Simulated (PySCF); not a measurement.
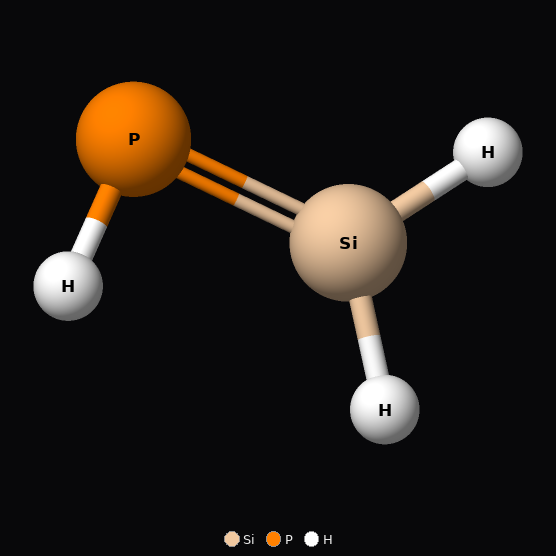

The computed structure is the end point of a PBE0-D3(BJ)/def2-SVP optimisation. No frequency run is at hand to confirm it as a minimum. Method: PBE0-D3(BJ)/def2-SVP, gas phase (PySCF 2.14.0).

Computed properties:

The species is H₃PSi (`[SiH2]=P`).
- rotational constants: 99.457, 7.094, 6.622 GHz

The PBE0-D3(BJ)/def2-SVP geometry optimisation behind this (5 atoms in its input) took 7.4 s of wall time on one thread (processor not recorded).
